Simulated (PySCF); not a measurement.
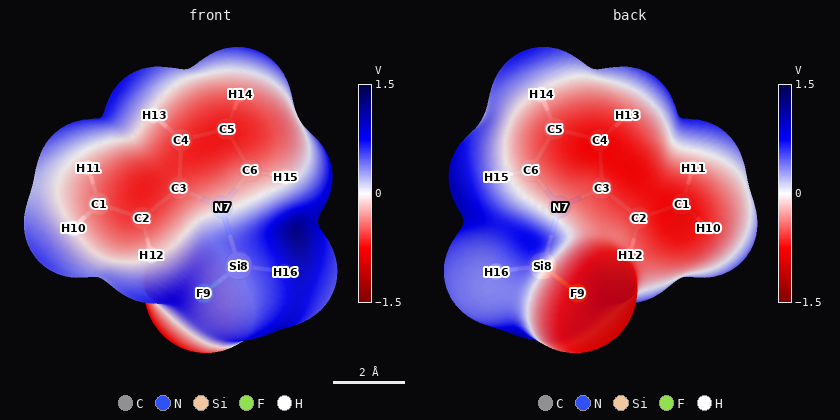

The picture shows: C6H7FNSi (SMILES C=Cc1cccn1[SiH]F) (doublet). The electrostatic potential painted on the density surface at 0.001 e/bohr³, seen from the front and from behind; the colour scale runs from red (negative) to blue (positive).

Geometry: GFN2-xTB.

Method: UKS B3LYP, pcH-1 on C F H N Si, non-relativistic, mean-field spin-orbit, GIAO (PySCF).

Input

```
{"job": {"kind": "epr", "basis": "pcH-1"}, "charge": 0, "multiplicity": 2}
C      2.269420    -1.128534     1.061782
C      1.054406    -1.107825     0.521907
C      0.376125     0.061733     0.033062
C      0.800158     1.364574    -0.093984
C     -0.256311     2.101861    -0.664210
C     -1.287478     1.232179    -0.863791
N     -0.925237    -0.015579    -0.431408
Si    -1.934479    -1.432484    -0.545672
F     -2.153895    -1.973961     0.966828
H      2.718182    -2.044925     1.402228
H      2.851356    -0.231588     1.183214
H      0.493921    -2.032581     0.420234
H      1.761238     1.748427     0.184430
H     -0.253654     3.149400    -0.894688
H     -2.263623     1.407313    -1.271640
H     -3.257726    -1.089066    -1.019703
```

Run with:

```sh
OMP_NUM_THREADS=1 python probes_run.py task.json out
```

**Where is the surface potential most negative and most positive?**

The most negative region (about −1.0 V) lies over F9, the most positive (about +1.1 V) over Si8.

Time and hardware: the PySCF run behind this (16 atoms in its input) took 2.2 min on one thread of Arm Neoverse V2, with a peak memory of 1.1 GiB. The host was shared with other jobs, which can slow a run.
